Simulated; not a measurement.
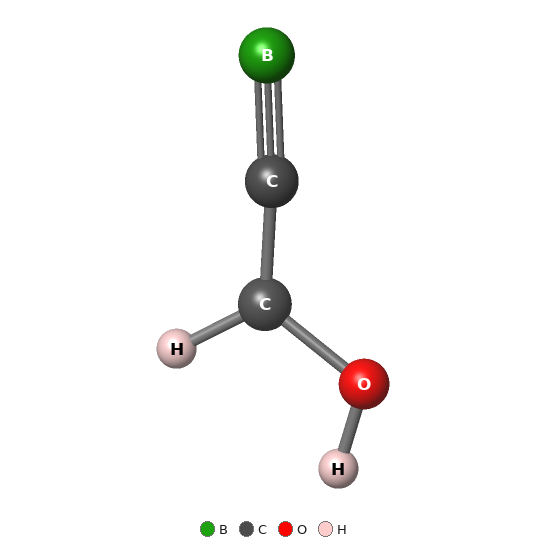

Charge 0, doublet. The computed structure is the end point of a PBE0-D4/def2-TZVP optimisation. No frequency run is at hand to confirm it as a minimum. Level of theory: UHF-CCSD(T), frozen core/def2-TZVPP.

Estimate the T1 diagnostic.

0.042.

What is the ⟨S²⟩ of the determinant?

1.064.

The determinant isn't a pure spin state (⟨S²⟩ up to 1.06).

Run time: the CCSD(T)/def2-TZVPP run behind this (6 atoms in its input) needed 29 s of wall time on 2 threads of AMD EPYC 9B45. The host was shared, and the program was a development build.
